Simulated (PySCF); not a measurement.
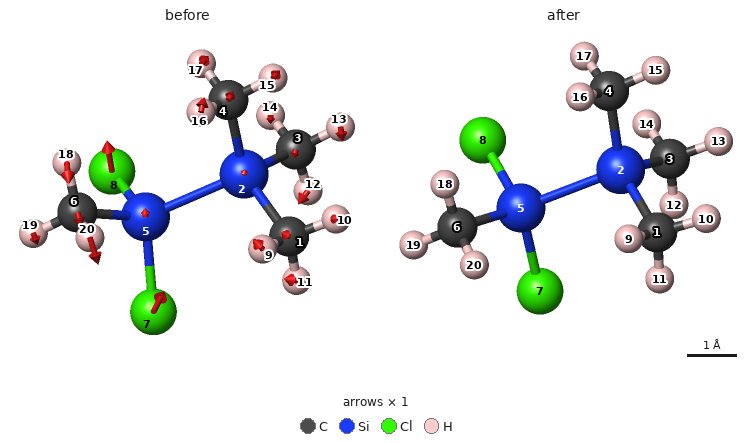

The structure of C4H12Cl2Si2 before (left) and after (right) a relaxation, at one scale. The red arrows give the displacements, at their true length.

Style: ball-and-stick. Shown from a free direction.

The start comes from GFN2-xTB.

Computed with PBE0-D3(BJ)/def2-SVP geometry optimisation, gas phase (PySCF 2.14.0, density-fitted response routines). 

Question: Summarise the run.

Answer: Cl8 moves most after the best rigid fit: 0.77 Å. By element the largest moves are Cl 0.77 Å, H 0.63 Å, C 0.33 Å, Si 0.19 Å. Among the contacts that change: Si5–C6 1.908 → 1.865 Å, Si5–Cl7 2.048 → 2.090 Å, C1–Si2 1.909 → 1.883 Å, C1–H10 1.086 → 1.102 Å. Among the angles between lasting bonds that change: Si2–Si5–Cl7 111.8° → 106.2°, C3–Si2–Si5 111.0° → 105.4°, Si2–Si5–C6 115.4° → 119.7°. Among other motions, groups turn about Si2–Si5 by about 25°. Over 16 geometry steps the energy falls by 17.6 kJ/mol. Largest force component: 1.1 eV/Å at the start, 0.018 eV/Å at the end. The forces were under the threshold at step 4 (counted from 0), but the run went on from there. The run took of the order of 5 core-minutes on a shared host.
